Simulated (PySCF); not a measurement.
## C2H10OSi2: NMR shielding calculation

System: C2H10OSi2, SMILES CO[SiH2]C[SiH3].
Method: GIAO B97-2/6-31++G** NMR shielding, non-relativistic, gas phase (PySCF 2.14.0).

The run did not end well. The geometry comes from this level: GFN2-xTB.

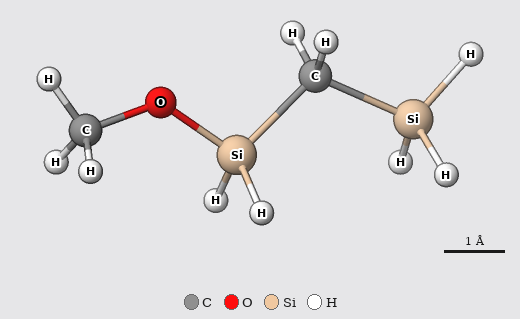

Figure 1. The input geometry (ball-and-stick view, seen at a tilt).

**Outcome**

```tsv
quantity	value
outcome	not converged
total energy	−467.718446 hartree
HOMO	−132.96 eV
LUMO	−130.79 eV
dipole moment	475.79 D
hardware	1 CPU thread, shared host
wall time	2.1 min
peak memory	1 GiB
```

Some settings of this run were drawn to be unusual or wrong. The run did not converge. At least one of its steps failed, so the values that rest on that step are not results.

**Input file**
```
{"job": {"kind": "nmr", "xc": "B97-2", "basis": "6-31++G**", "pop": true, "scf": {"diis": false, "max_cycle": 67}}, "charge": 0, "multiplicity": 1}
C     -2.961334     0.229934    -0.112982
O     -1.595407     0.445586    -0.278087
Si    -0.372176    -0.340604     0.446114
C      1.152228     0.503506    -0.275034
Si     2.773612    -0.204095     0.390711
H     -3.230557    -0.790141    -0.396532
H     -3.497947     0.933484    -0.750629
H     -3.256940     0.388793     0.926695
H     -0.456327    -0.198983     1.905555
H     -0.421412    -1.775837     0.137636
H      1.108893     1.571142    -0.062139
H      1.136961     0.412051    -1.360552
H      2.834903    -0.043711     1.844024
H      2.874303    -1.627385     0.065196
H      3.906787     0.504250    -0.214129
```

The first line tells a small driver script what to run in PySCF; the rest is the geometry in Å.

Command:
```bash
OMP_NUM_THREADS=1 python <driver script> task.json out
```

**The program's output**
```
final grid: 111200 points
cycle   1  E = -736.3112210815  dE =  2.200e-01  |g| = 6.916e-01  |ddm| = 3.627e+00
cycle   2  E = -736.1351581335  dE =  1.761e-01  |g| = 1.150e+00  |ddm| = 2.840e+00
cycle   3  E = -735.8408743743  dE =  2.943e-01  |g| = 1.692e+00  |ddm| = 3.392e+00
cycle   4  E = -730.6444979322  dE =  5.196e+00  |g| = 3.682e+00  |ddm| = 5.651e+01
cycle   5  E = -706.4043447873  dE =  2.424e+01  |g| = 8.829e+00  |ddm| = 5.958e+01
cycle   6  E = -619.3888826417  dE =  8.702e+01  |g| = 1.018e+01  |ddm| = 2.817e+02
cycle   7  E = -462.7989171898  dE =  1.566e+02  |g| = 1.615e+01  |ddm| = 2.834e+02
cycle   8  E = -473.8695269268  dE = -1.107e+01  |g| = 1.186e+01  |ddm| = 4.388e+02
cycle   9  E = -467.1178448139  dE =  6.752e+00  |g| = 1.614e+01  |ddm| = 4.346e+02
cycle  10  E = -471.9040113794  dE = -4.786e+00  |g| = 1.270e+01  |ddm| = 4.402e+02
[... 47 cycles left out ...]
cycle  58  E = -471.7956779907  dE = -4.077e+00  |g| = 1.273e+01  |ddm| = 4.407e+02
cycle  59  E = -467.7184459392  dE =  4.077e+00  |g| = 1.620e+01  |ddm| = 4.407e+02
cycle  60  E = -471.7956779907  dE = -4.077e+00  |g| = 1.273e+01  |ddm| = 4.407e+02
cycle  61  E = -467.7184459392  dE =  4.077e+00  |g| = 1.620e+01  |ddm| = 4.407e+02
cycle  62  E = -471.7956779907  dE = -4.077e+00  |g| = 1.273e+01  |ddm| = 4.407e+02
cycle  63  E = -467.7184459392  dE =  4.077e+00  |g| = 1.620e+01  |ddm| = 4.407e+02
cycle  64  E = -471.7956779907  dE = -4.077e+00  |g| = 1.273e+01  |ddm| = 4.407e+02
cycle  65  E = -467.7184459392  dE =  4.077e+00  |g| = 1.620e+01  |ddm| = 4.407e+02
cycle  66  E = -471.7956779907  dE = -4.077e+00  |g| = 1.273e+01  |ddm| = 4.407e+02
cycle  67  E = -467.7184459392  dE =  4.077e+00  |g| = 1.620e+01  |ddm| = 4.407e+02
SCF not converged, last energy = -467.7184459392
```
